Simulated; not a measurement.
**CH$_{5}$BBrFO: molecular dynamics (part 1 of 3)**

The run: molecular dynamics of CH$_{5}$BBrFO. Method and program: RHF/def2-SVPD.

It belongs to a series of runs on one base structure; here: dynamics from the highest image of the converged band. Figures and captions count atoms from 1; the log counts them from 0 in places.

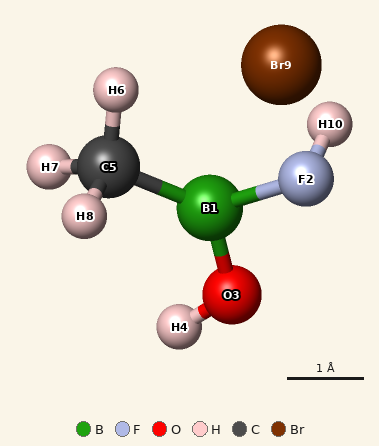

The input geometry (ball-and-stick view, seen at a tilt; atoms are numbered from 1 in the order of the input). Bond lengths as drawn: B–C 1.56 Å, B–F 1.59 Å, B–O 1.33 Å, C–H 1.09 Å, F–H 0.99 Å and H–O 0.94 Å.

The input
```yaml
crystal:
  periodic: [false, false, false]
  atoms:
    - { symbol: B, position_ang: [0.029197, 0.08465, -0.038392] }
    - { symbol: F, position_ang: [-0.019893, -0.107917, 1.538234] }
    - { symbol: O, position_ang: [1.229102, -0.324127, -0.424179] }
    - { symbol: H, position_ang: [1.380601, -0.377459, -1.353546] }
    - { symbol: C, position_ang: [-1.371478, -0.042399, -0.714752] }
    - { symbol: H, position_ang: [-2.154858, 0.447478, -0.141804] }
    - { symbol: H, position_ang: [-1.354537, 0.397015, -1.713229] }
    - { symbol: H, position_ang: [-1.621279, -1.103432, -0.816504] }
    - { symbol: Br, position_ang: [0.207548, 2.497575, 0.708175] }
    - { symbol: H, position_ang: [0.067698, 0.859315, 1.747698] }
basis:
  gaussian: { orbitals: def2-SVPD }
hamiltonian:
  xc: hf
md:
  timestep: 0.5
  n_steps: 200
  ensemble: nve
  temperature: 300.0
  initial_velocities: maxwell_boltzmann
  seed: 6615
```

Hardware: 4 threads of Arm Neoverse V1, 24 GiB of memory available, shared host.

Run as:
```bash
dft run input.yaml --threads 4 --pin off --max-ram 5120MiB --backend cpu --events-out ev --progress --plain --runs-dir out
```

Log
```
Engine: dft, aarch64-unknown-linux-gnu
Functional definition: HF
  exchange = exact_x
  correlation = 0
1739 factors; integrals over basis functions are off by at most 4.1e-4 eV
mean field evaluation 1: about -76508.6444 eV, gradient 3.9e1 eV
mean field evaluation 2: about -76508.7040 eV, gradient 3.9e1 eV
mean field evaluation 4: about -76511.9517 eV, gradient 3.7e0 eV
mean field evaluation 8: about -76511.9977 eV, gradient 2.8e-4 eV
mean field -76511.99768374 eV, -2811.7640531828 hartree, gradient 1.9e-5 eV, S^2 0.000000; 0 other end points of the search recorded, 0 dependent functions left out
the calculation of the forces begins
reference -76511.99768374 eV, -2811.7640531828 hartree; 34, 34 occupied and 133, 133 virtual orbitals, 1739 factors
md step     0: t =     0.00 fs  T =   300.0 K  F+E_penalty+E_count = -76511.99768374 eV  E_kin = 0.310224 eV  conserved = -76511.68745974 eV  (34 SCF iters)
these checks for a lower state are left out or cut short: starts, cluster_reference, orbital_swaps, neighbouring_geometries, increment
1739 factors; integrals over basis functions are off by at most 4.1e-4 eV
mean field evaluation 16: about -76511.9931 eV, gradient 3.2e-3 eV
mean field -76511.99306350 eV, -2811.7638833922 hartree, gradient 3.2e-5 eV, S^2 0.000000; 0 other end points of the search recorded, 0 dependent functions left out
the calculation of the forces begins
reference -76511.99306350 eV, -2811.7638833922 hartree; 34, 34 occupied and 133, 133 virtual orbitals, 1739 factors
md step     1: t =     0.50 fs  T =   295.6 K  F+E_penalty+E_count = -76511.99306350 eV  E_kin = 0.305702 eV  conserved = -76511.68736130 eV  (34 SCF iters)
[... from here on the SCF iterations and repeated set-up lines of each step are left out, up to the last step ...]
md step     2: t =     1.00 fs  T =   284.7 K  F+E_penalty+E_count = -76511.98152647 eV  E_kin = 0.294366 eV  conserved = -76511.68716028 eV  (34 SCF iters)
md step     3: t =     1.50 fs  T =   270.0 K  F+E_penalty+E_count = -76511.96615556 eV  E_kin = 0.279230 eV  conserved = -76511.68692534 eV  (34 SCF iters)
md step     4: t =     2.00 fs  T =   255.2 K  F+E_penalty+E_count = -76511.95061557 eV  E_kin = 0.263894 eV  conserved = -76511.68672114 eV  (34 SCF iters)
md step     5: t =     2.50 fs  T =   243.2 K  F+E_penalty+E_count = -76511.93812943 eV  E_kin = 0.251538 eV  conserved = -76511.68659146 eV  (34 SCF iters)
md step     6: t =     3.00 fs  T =   236.2 K  F+E_penalty+E_count = -76511.93076777 eV  E_kin = 0.244214 eV  conserved = -76511.68655416 eV  (35 SCF iters)
md step     7: t =     3.50 fs  T =   234.5 K  F+E_penalty+E_count = -76511.92914576 eV  E_kin = 0.242540 eV  conserved = -76511.68660542 eV  (35 SCF iters)
md step     8: t =     4.00 fs  T =   237.6 K  F+E_penalty+E_count = -76511.93247467 eV  E_kin = 0.245747 eV  conserved = -76511.68672746 eV  (34 SCF iters)
md step     9: t =     4.50 fs  T =   243.7 K  F+E_penalty+E_count = -76511.93885573 eV  E_kin = 0.251963 eV  conserved = -76511.68689313 eV  (34 SCF iters)
md step    10: t =     5.00 fs  T =   250.1 K  F+E_penalty+E_count = -76511.94572921 eV  E_kin = 0.258659 eV  conserved = -76511.68706982 eV  (34 SCF iters)
md step    11: t =     5.50 fs  T =   254.5 K  F+E_penalty+E_count = -76511.95042594 eV  E_kin = 0.263207 eV  conserved = -76511.68721935 eV  (34 SCF iters)
md step    12: t =     6.00 fs  T =   254.8 K  F+E_penalty+E_count = -76511.95079468 eV  E_kin = 0.263494 eV  conserved = -76511.68730089 eV  (34 SCF iters)
md step    13: t =     6.50 fs  T =   250.1 K  F+E_penalty+E_count = -76511.94584961 eV  E_kin = 0.258573 eV  conserved = -76511.68727711 eV  (34 SCF iters)
md step    14: t =     7.00 fs  T =   241.0 K  F+E_penalty+E_count = -76511.93632689 eV  E_kin = 0.249200 eV  conserved = -76511.68712719 eV  (34 SCF iters)
md step    15: t =     7.50 fs  T =   230.2 K  F+E_penalty+E_count = -76511.92493443 eV  E_kin = 0.238064 eV  conserved = -76511.68687034 eV  (34 SCF iters)
md step    16: t =     8.00 fs  T =   221.8 K  F+E_penalty+E_count = -76511.91594221 eV  E_kin = 0.229350 eV  conserved = -76511.68659171 eV  (34 SCF iters)
md step    17: t =     8.50 fs  T =   219.9 K  F+E_penalty+E_count = -76511.91377852 eV  E_kin = 0.227343 eV  conserved = -76511.68643549 eV  (34 SCF iters)
md step    18: t =     9.00 fs  T =   226.6 K  F+E_penalty+E_count = -76511.92082642 eV  E_kin = 0.234299 eV  conserved = -76511.68652695 eV  (35 SCF iters)
md step    19: t =     9.50 fs  T =   240.5 K  F+E_penalty+E_count = -76511.93559786 eV  E_kin = 0.248733 eV  conserved = -76511.68686483 eV  (35 SCF iters)
md step    20: t =    10.00 fs  T =   256.8 K  F+E_penalty+E_count = -76511.95282966 eV  E_kin = 0.265538 eV  conserved = -76511.68729187 eV  (34 SCF iters)
md step    21: t =    10.50 fs  T =   269.1 K  F+E_penalty+E_count = -76511.96586537 eV  E_kin = 0.278268 eV  conserved = -76511.68759785 eV  (34 SCF iters)
md step    22: t =    11.00 fs  T =   272.9 K  F+E_penalty+E_count = -76511.96984091 eV  E_kin = 0.282186 eV  conserved = -76511.68765469 eV  (34 SCF iters)
md step    23: t =    11.50 fs  T =   267.1 K  F+E_penalty+E_count = -76511.96369344 eV  E_kin = 0.276225 eV  conserved = -76511.68746854 eV  (34 SCF iters)
md step    24: t =    12.00 fs  T =   254.4 K  F+E_penalty+E_count = -76511.95016314 eV  E_kin = 0.263024 eV  conserved = -76511.68713895 eV  (34 SCF iters)
md step    25: t =    12.50 fs  T =   239.4 K  F+E_penalty+E_count = -76511.93431739 eV  E_kin = 0.247526 eV  conserved = -76511.68679096 eV  (34 SCF iters)
md step    26: t =    13.00 fs  T =   227.3 K  F+E_penalty+E_count = -76511.92159922 eV  E_kin = 0.235070 eV  conserved = -76511.68652957 eV  (33 SCF iters)
md step    27: t =    13.50 fs  T =   222.1 K  F+E_penalty+E_count = -76511.91613350 eV  E_kin = 0.229711 eV  conserved = -76511.68642291 eV  (35 SCF iters)
md step    28: t =    14.00 fs  T =   225.4 K  F+E_penalty+E_count = -76511.91960510 eV  E_kin = 0.233104 eV  conserved = -76511.68650088 eV  (35 SCF iters)
md step    29: t =    14.50 fs  T =   236.0 K  F+E_penalty+E_count = -76511.93077438 eV  E_kin = 0.244019 eV  conserved = -76511.68675510 eV  (34 SCF iters)
md step    30: t =    15.00 fs  T =   250.0 K  F+E_penalty+E_count = -76511.94565271 eV  E_kin = 0.258520 eV  conserved = -76511.68713264 eV  (34 SCF iters)
md step    31: t =    15.50 fs  T =   262.0 K  F+E_penalty+E_count = -76511.95842942 eV  E_kin = 0.270905 eV  conserved = -76511.68752424 eV  (34 SCF iters)
md step    32: t =    16.00 fs  T =   266.4 K  F+E_penalty+E_count = -76511.96328531 eV  E_kin = 0.275522 eV  conserved = -76511.68776333 eV  (34 SCF iters)
md step    33: t =    16.50 fs  T =   260.5 K  F+E_penalty+E_count = -76511.95701238 eV  E_kin = 0.269340 eV  conserved = -76511.68767245 eV  (34 SCF iters)
md step    34: t =    17.00 fs  T =   246.0 K  F+E_penalty+E_count = -76511.94161672 eV  E_kin = 0.254428 eV  conserved = -76511.68718854 eV  (34 SCF iters)
md step    35: t =    17.50 fs  T =   230.6 K  F+E_penalty+E_count = -76511.92498601 eV  E_kin = 0.238474 eV  conserved = -76511.68651181 eV  (33 SCF iters)
md step    36: t =    18.00 fs  T =   223.9 K  F+E_penalty+E_count = -76511.91761048 eV  E_kin = 0.231534 eV  conserved = -76511.68607674 eV  (35 SCF iters)
md step    37: t =    18.50 fs  T =   231.9 K  F+E_penalty+E_count = -76511.92607395 eV  E_kin = 0.239850 eV  conserved = -76511.68622431 eV  (35 SCF iters)
md step    38: t =    19.00 fs  T =   252.7 K  F+E_penalty+E_count = -76511.94812520 eV  E_kin = 0.261262 eV  conserved = -76511.68686346 eV  (34 SCF iters)
md step    39: t =    19.50 fs  T =   277.0 K  F+E_penalty+E_count = -76511.97403873 eV  E_kin = 0.286487 eV  conserved = -76511.68755142 eV  (34 SCF iters)
md step    40: t =    20.00 fs  T =   295.2 K  F+E_penalty+E_count = -76511.99313204 eV  E_kin = 0.305239 eV  conserved = -76511.68789313 eV  (35 SCF iters)
md step    41: t =    20.50 fs  T =   301.7 K  F+E_penalty+E_count = -76511.99979475 eV  E_kin = 0.312004 eV  conserved = -76511.68779090 eV  (34 SCF iters)
md step    42: t =    21.00 fs  T =   297.7 K  F+E_penalty+E_count = -76511.99523402 eV  E_kin = 0.307844 eV  conserved = -76511.68738964 eV  (33 SCF iters)
md step    43: t =    21.50 fs  T =   288.7 K  F+E_penalty+E_count = -76511.98545467 eV  E_kin = 0.298545 eV  conserved = -76511.68691004 eV  (34 SCF iters)
md step    44: t =    22.00 fs  T =   281.7 K  F+E_penalty+E_count = -76511.97786240 eV  E_kin = 0.291323 eV  conserved = -76511.68653939 eV  (35 SCF iters)
md step    45: t =    22.50 fs  T =   282.2 K  F+E_penalty+E_count = -76511.97824701 eV  E_kin = 0.291849 eV  conserved = -76511.68639767 eV  (35 SCF iters)
md step    46: t =    23.00 fs  T =   292.3 K  F+E_penalty+E_count = -76511.98881057 eV  E_kin = 0.302276 eV  conserved = -76511.68653463 eV  (35 SCF iters)
md step    47: t =    23.50 fs  T =   309.9 K  F+E_penalty+E_count = -76512.00738780 eV  E_kin = 0.320468 eV  conserved = -76511.68691967 eV  (34 SCF iters)
md step    48: t =    24.00 fs  T =   329.4 K  F+E_penalty+E_count = -76512.02803499 eV  E_kin = 0.340618 eV  conserved = -76511.68741661 eV  (34 SCF iters)
md step    49: t =    24.50 fs  T =   343.8 K  F+E_penalty+E_count = -76512.04329994 eV  E_kin = 0.355520 eV  conserved = -76511.68778017 eV  (34 SCF iters)
md step    50: t =    25.00 fs  T =   348.5 K  F+E_penalty+E_count = -76512.04808144 eV  E_kin = 0.360339 eV  conserved = -76511.68774276 eV  (34 SCF iters)
md step    51: t =    25.50 fs  T =   344.5 K  F+E_penalty+E_count = -76512.04352958 eV  E_kin = 0.356286 eV  conserved = -76511.68724367 eV  (35 SCF iters)
md step    52: t =    26.00 fs  T =   339.4 K  F+E_penalty+E_count = -76512.03758826 eV  E_kin = 0.350966 eV  conserved = -76511.68662181 eV  (34 SCF iters)
md step    53: t =    26.50 fs  T =   341.7 K  F+E_penalty+E_count = -76512.03972431 eV  E_kin = 0.353311 eV  conserved = -76511.68641318 eV  (35 SCF iters)
md step    54: t =    27.00 fs  T =   354.3 K  F+E_penalty+E_count = -76512.05312487 eV  E_kin = 0.366331 eV  conserved = -76511.68679418 eV  (35 SCF iters)
md step    55: t =    27.50 fs  T =   372.1 K  F+E_penalty+E_count = -76512.07218353 eV  E_kin = 0.384807 eV  conserved = -76511.68737654 eV  (34 SCF iters)
md step    56: t =    28.00 fs  T =   387.2 K  F+E_penalty+E_count = -76512.08805729 eV  E_kin = 0.400397 eV  conserved = -76511.68766075 eV  (34 SCF iters)
md step    57: t =    28.50 fs  T =   395.1 K  F+E_penalty+E_count = -76512.09606732 eV  E_kin = 0.408566 eV  conserved = -76511.68750088 eV  (34 SCF iters)
md step    58: t =    29.00 fs  T =   397.6 K  F+E_penalty+E_count = -76512.09821122 eV  E_kin = 0.411122 eV  conserved = -76511.68708914 eV  (34 SCF iters)
md step    59: t =    29.50 fs  T =   400.2 K  F+E_penalty+E_count = -76512.10055560 eV  E_kin = 0.413861 eV  conserved = -76511.68669507 eV  (34 SCF iters)
md step    60: t =    30.00 fs  T =   408.7 K  F+E_penalty+E_count = -76512.10914225 eV  E_kin = 0.422647 eV  conserved = -76511.68649489 eV  (35 SCF iters)
md step    61: t =    30.50 fs  T =   426.0 K  F+E_penalty+E_count = -76512.12709656 eV  E_kin = 0.440544 eV  conserved = -76511.68655228 eV  (36 SCF iters)
md step    62: t =    31.00 fs  T =   451.3 K  F+E_penalty+E_count = -76512.15348219 eV  E_kin = 0.466629 eV  conserved = -76511.68685303 eV  (35 SCF iters)
md step    63: t =    31.50 fs  T =   479.9 K  F+E_penalty+E_count = -76512.18352673 eV  E_kin = 0.496213 eV  conserved = -76511.68731356 eV  (34 SCF iters)
md step    64: t =    32.00 fs  T =   505.1 K  F+E_penalty+E_count = -76512.21009154 eV  E_kin = 0.522337 eV  conserved = -76511.68775450 eV  (34 SCF iters)
md step    65: t =    32.50 fs  T =   521.0 K  F+E_penalty+E_count = -76512.22666802 eV  E_kin = 0.538768 eV  conserved = -76511.68789998 eV  (34 SCF iters)
md step    66: t =    33.00 fs  T =   526.2 K  F+E_penalty+E_count = -76512.23164205 eV  E_kin = 0.544122 eV  conserved = -76511.68751976 eV  (34 SCF iters)
md step    67: t =    33.50 fs  T =   526.8 K  F+E_penalty+E_count = -76512.23145434 eV  E_kin = 0.544727 eV  conserved = -76511.68672751 eV  (34 SCF iters)
md step    68: t =    34.00 fs  T =   534.1 K  F+E_penalty+E_count = -76512.23838816 eV  E_kin = 0.552279 eV  conserved = -76511.68610910 eV  (34 SCF iters)
md step    69: t =    34.50 fs  T =   556.5 K  F+E_penalty+E_count = -76512.26170945 eV  E_kin = 0.575451 eV  conserved = -76511.68625881 eV  (34 SCF iters)
md step    70: t =    35.00 fs  T =   591.9 K  F+E_penalty+E_count = -76512.29912755 eV  E_kin = 0.612029 eV  conserved = -76511.68709805 eV  (34 SCF iters)
md step    71: t =    35.50 fs  T =   628.6 K  F+E_penalty+E_count = -76512.33797709 eV  E_kin = 0.650037 eV  conserved = -76511.68794059 eV  (34 SCF iters)
md step    72: t =    36.00 fs  T =   654.7 K  F+E_penalty+E_count = -76512.36520639 eV  E_kin = 0.676989 eV  conserved = -76511.68821767 eV  (34 SCF iters)
md step    73: t =    36.50 fs  T =   665.5 K  F+E_penalty+E_count = -76512.37606120 eV  E_kin = 0.688178 eV  conserved = -76511.68788363 eV  (34 SCF iters)
md step    74: t =    37.00 fs  T =   665.3 K  F+E_penalty+E_count = -76512.37524082 eV  E_kin = 0.688000 eV  conserved = -76511.68724076 eV  (34 SCF iters)
md step    75: t =    37.50 fs  T =   663.3 K  F+E_penalty+E_count = -76512.37253218 eV  E_kin = 0.685897 eV  conserved = -76511.68663540 eV  (33 SCF iters)
md step    76: t =    38.00 fs  T =   668.3 K  F+E_penalty+E_count = -76512.37737166 eV  E_kin = 0.691059 eV  conserved = -76511.68631280 eV  (34 SCF iters)
md step    77: t =    38.50 fs  T =   685.1 K  F+E_penalty+E_count = -76512.39482554 eV  E_kin = 0.708435 eV  conserved = -76511.68639088 eV  (34 SCF iters)
md step    78: t =    39.00 fs  T =   712.5 K  F+E_penalty+E_count = -76512.42365267 eV  E_kin = 0.736801 eV  conserved = -76511.68685148 eV  (34 SCF iters)
md step    79: t =    39.50 fs  T =   743.8 K  F+E_penalty+E_count = -76512.45669402 eV  E_kin = 0.769184 eV  conserved = -76511.68751048 eV  (34 SCF iters)
md step    80: t =    40.00 fs  T =   769.7 K  F+E_penalty+E_count = -76512.48396960 eV  E_kin = 0.795958 eV  conserved = -76511.68801160 eV  (34 SCF iters)
md step    81: t =    40.50 fs  T =   783.6 K  F+E_penalty+E_count = -76512.49829501 eV  E_kin = 0.810331 eV  conserved = -76511.68796355 eV  (34 SCF iters)
md step    82: t =    41.00 fs  T =   786.9 K  F+E_penalty+E_count = -76512.50102994 eV  E_kin = 0.813749 eV  conserved = -76511.68728112 eV  (34 SCF iters)
md step    83: t =    41.50 fs  T =   789.5 K  F+E_penalty+E_count = -76512.50285281 eV  E_kin = 0.816387 eV  conserved = -76511.68646572 eV  (35 SCF iters)
md step    84: t =    42.00 fs  T =   802.4 K  F+E_penalty+E_count = -76512.51602616 eV  E_kin = 0.829756 eV  conserved = -76511.68627011 eV  (34 SCF iters)
md step    85: t =    42.50 fs  T =   828.4 K  F+E_penalty+E_count = -76512.54350347 eV  E_kin = 0.856636 eV  conserved = -76511.68686756 eV  (34 SCF iters)
md step    86: t =    43.00 fs  T =   859.5 K  F+E_penalty+E_count = -76512.57645907 eV  E_kin = 0.888811 eV  conserved = -76511.68764810 eV  (34 SCF iters)
md step    87: t =    43.50 fs  T =   884.9 K  F+E_penalty+E_count = -76512.60301310 eV  E_kin = 0.915062 eV  conserved = -76511.68795116 eV  (34 SCF iters)
md step    88: t =    44.00 fs  T =   899.8 K  F+E_penalty+E_count = -76512.61809811 eV  E_kin = 0.930440 eV  conserved = -76511.68765788 eV  (34 SCF iters)
md step    89: t =    44.50 fs  T =   907.7 K  F+E_penalty+E_count = -76512.62572016 eV  E_kin = 0.938641 eV  conserved = -76511.68707914 eV  (34 SCF iters)
md step    90: t =    45.00 fs  T =   916.8 K  F+E_penalty+E_count = -76512.63458306 eV  E_kin = 0.947995 eV  conserved = -76511.68658781 eV  (34 SCF iters)
```

Cost: the run behind this (10 atoms in its input) took 9.4 min (wall time) on 4 threads of Arm Neoverse V1. The machine was shared with other jobs. The program was a development build.
